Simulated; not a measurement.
Phonon calculation, with input and output: CuSn2

- system: CuSn2 (I4/mmm, 3 atoms in the cell)
- method: DFT PBE, scalar-relativistic, plane waves, PAW

It belongs to a series of runs on one base structure; here: phonon dispersion, density of states and thermodynamics.

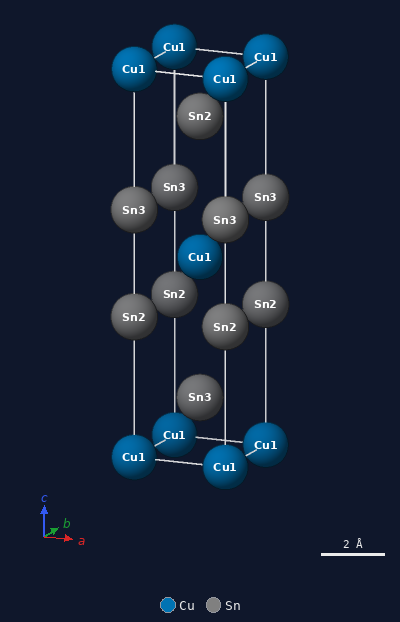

The input geometry (spheres-only view of the cell 2 times as large as that of the calculation, set on its symmetry axes, seen slightly off an axis; atoms are numbered from 1 in the order of the input).

## Input
```yaml
crystal:
  lattice:
    - [-1.6066906839, 1.6066906839, 6.454010136]
    - [1.6066906839, -1.6066906839, 6.454010136]
    - [1.6066906839, 1.6066906839, -6.454010136]
  atoms:
    - { symbol: Cu, position: [0.0, 0.0, 0.0] }
    - { symbol: Sn, position: [0.3620973709, 0.3620973709, 0.0] }
    - { symbol: Sn, position: [0.6379026291, 0.6379026291, 0.0] }
basis:
  ecutwfc: 420
kpoints:
  mp_grid: { grid: [20, 20, 20] }
hamiltonian:
  xc: pbe
scf:
  occupations: { method: fermi_dirac, width: 0.15 }
output:
  eigenvalues: true
phonons:
  method: dfpt
  eigenvectors: true
  qmesh: [4, 4, 4]
  temperatures: { t_max: 1000, t_step: 100 }
  qpath:
    path:
      - [[0.0, 0.0, 0.0], [0.0, 0.0, 0.5], [0.25, 0.25, 0.25], [0.0, 0.5, 0.0], [0.0, 0.0, 0.0], [0.5, 0.5, -0.5], [0.26549335, 0.73450665, -0.26549335]]
      - [[-0.26549335, 0.26549335, 0.26549335], [0.0, 0.0, 0.0]]
      - [[0.0, 0.0, 0.5], [-0.0309867, 0.0309867, 0.5]]
      - [[0.5, 0.5, -0.0309867], [0.5, 0.5, -0.5]]
    npoints: 8
```

Hardware: 2 threads of Intel Xeon (Sapphire Rapids), 192 GiB of memory available, shared host.

Launched with:
```bash
dft run input.yaml --threads 2 --pin off --max-ram 7168MiB --backend cpu --events-out ev --progress --plain --runs-dir out
```

## The program's output
```
band count auto-derived: 30 (N_el = 47.0; filled up to band 24; 29 by the electrons, moments and atoms)
Engine: dft, x86_64-unknown-linux-gnu
Pseudopotentials: kind: paw
Pseudopotential: Cu, paw, valence charge 19, recommended cutoff 420 eV (normal), Cu.paw
Pseudopotential: Sn, paw, valence charge 14, recommended cutoff 420 eV (normal), Sn.paw
Functional definition: PBE
  parameter kappa = 0.804
  parameter beta = 0.06672455060314922
  exchange = pbe_x(kappa = kappa, mu = beta*pi^2/3)
  correlation = pbe_c(beta = beta)
Error: memory limit exceeded: the `cold-start seed` phase of `dfpt pair set` needs 11.10 GiB against the run's memory maximum of 7.00 GiB; largest carriers: wavefunctions 9.32 GiB, plane-wave basis 1.41 GiB, unmodelled-tail allowance 0.30 GiB, source scf tables 0.07 GiB, fft grid 0.00 GiB; this run sums exchange and correlation above basis.xc_grid: 1 (its plan line states the level, which a resume's fixed deck keeps): xc box scratch, where this phase holds it, is freed by typing basis.xc_grid: 1 where that is served, the dense box, on which forces and the stress change with where the atoms sit on the grid; above 1 it holds sets of fields, each of the dense FFT grid's size, one where xc_sum_sets_ram_shed is told, and more where that grid is small for the threads, which a lower --threads can ease, or where more sets divide its points along the first axis more evenly among the threads; basis.xc_grid: 2 can take less where it holds more than four sets; beside a kernel that the sum folds it holds no such fields, which stand under nonlocal-correlation fold; on files that bring a core charge a lower level frees more under converged xc re-evaluation or converged xc re-evaluation excess, where this phase holds it, and far more under ion tables or, behind the SCF, source scf tables, which hold that charge on the exchange–correlation grid, the cube of the level in points for each point of the dense grid (where the key is left out runs that use forces, runs that use the stress, dielectric runs by a finite field, finite-displacement phonons, runs of phonons.displacement_patterns under a GGA or a meta-GGA, phonons by method: dfpt, dielectric runs by the response, runs on support functions, runs on PAW files under a meta-GGA or a hybrid on one, runs at kind: all_electron or under a hybrid on a GGA, runs under a text's formulas of a gradient, and runs on PAW files that evaluate rPW86 or Becke's exchange or LYP's correlation can take a finer level, which can go by the root key accuracy; a number is taken as typed; a frozen pass over a finer state takes that state's level too); a lower level also moves a phonon response's frequencies, a U that a linear-response series measures and a field's Born charges, by the response (dielectric, § Limitations, in the input reference) or by a finite field; with basis.ecutrho_ratio left out a phonons.method: dfpt run under a GGA can take a denser grid at level 1, and more memory; under checkpoint.post_process_only, output.atomic_orbital_hamiltonian's pass stands at its saved state's level: that level is lowered only in the run that saves the state, and a lower --threads takes less chiefly on a dense grid that is small for the threads; a later phase of this entry needs more than this one; these 30 bands are the automatic count; the count by the electrons, moments and atoms is 29; an scf.n_extra_bands on which a cell solves 29 bands in all can need less memory (or more, where it leaves more of the atoms' orbitals to be made) and can leave out the levels over it with their charge, which can shift the free energy and, with no warning, what is differenced from one; at the wavevector (0, 0.25, 0.25) of phonons.qmesh, the only one beyond the zone centre that is priced ahead; wavefunction blocks cannot be spilled: a `phonons` calculation is not among those that spill (`scf`, `evaluate`, and `md` and `relax` at a fixed cell)
with nothing else changed it takes a maximum of at least 11.11 GiB, with nothing to spare, and 12.22 GiB leaves up to a tenth: --max-ram 12.22GiB where that set the maximum, else more of the term that did, and with no share typed, where 12.22 GiB is over 0.88 of the host's memory or its container's limit, a share of 0.88 or more that holds the maximum too (--max-ram-frac F), where one does; The budget is ten elevenths of this run's memory maximum, which was set by `override`, `--max-ram`. Only more of that lifts it, as far as the next of its terms, where there is one: `probe`, the memory found free on the host or within its container's limit (plus what this process already holds); `hard-limit-fraction`, `--max-ram-frac`'s share of the host's memory or its container's limit, at most the whole. Or run on fewer --threads (every phase holds memory for each worker), or reduce the deck (k-points, bands, cutoff, basis.xc_grid; a resume cannot: its deck is fixed); --dry-run prints the memory plan (there is none under scf.eigensolver.kind: dense, nor of a phonons: deck that is refused for the q-mesh of its integrals; under relax.cell it leaves out what runs after the relaxation; the manual's page Python interface lists what else it leaves out, under The engine at run.memory_plan())
```

## What the run reported

```tsv
quantity	value
outcome	refused by the program
space group (tolerance 0.01 Å)	I4/mmm (139)
```

## What went wrong

The program refused the input: “memory limit exceeded: the `cold-start seed` phase of `dfpt pair set` needs 11.10 GiB against the run's memory maximum of 7.00 GiB; largest carriers: wavefunctions 9.32 GiB, plane-wave basis 1.41 GiB, unmodelled-tail allowance 0.30 GiB, source scf tables 0.07 GiB, fft grid 0.00 GiB …” Results for this metal are sensitive to the k-point mesh.

The PBE phonon run behind this lasted 85 s of wall time on 2 threads of Intel Xeon Platinum 8488C (Sapphire Rapids). The machine was shared, so the time is rough. The program was a development build.
